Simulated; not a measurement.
# ZrN/BP/ZrC, plane by plane

A film of BP between ZrN and ZrC, with empty space beyond the electrodes. The atoms were relaxed with PBE.

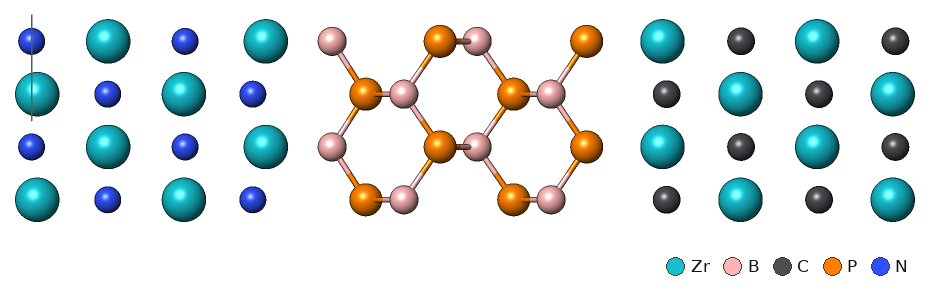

BP has the zinc-blende structure here. Left to right the picture shows four planes of ZrN, eight planes that each hold B or P, and four planes of ZrC. From its first to its last plane the BP film measures 7.84 Å. Next to it the electrodes' nearest planes stand 2.24 Å away on the left and 2.40 Å on the right. To share one net in the plane, the materials are stretched (+) or compressed (−) along the interface: BP by +1.1 % and ZrC by −2.3 %.

| plane | atoms | distance to the next (Å) |
| --- | --- | --- |
| 1 | 1 N and 1 Zr | 2.27 |
| 2 | 1 N and 1 Zr | 2.36 |
| 3 | 1 N and 1 Zr | 2.30 |
| 4 | 1 N and 1 Zr | 2.24 |
| 5 | 1 B | 1.04 |
| 6 | 1 P | 1.17 |
| 7 | 1 B | 1.12 |
| 8 | 1 P | 1.14 |
| 9 | 1 B | 1.13 |
| 10 | 1 P | 1.15 |
| 11 | 1 B | 1.10 |
| 12 | 1 P | 2.40 |
| 13 | 1 C and 1 Zr | 2.35 |
| 14 | 1 C and 1 Zr | 2.38 |
| 15 | 1 C and 1 Zr | 2.34 |
| 16 | 1 C and 1 Zr |  |

The run (relaxation of atoms, PBE, Zr2BPCN, 24 atoms, k-mesh 8×8×1, cutoff 420 eV) took 12 min on 4 threads of Arm Neoverse V2, shared host.
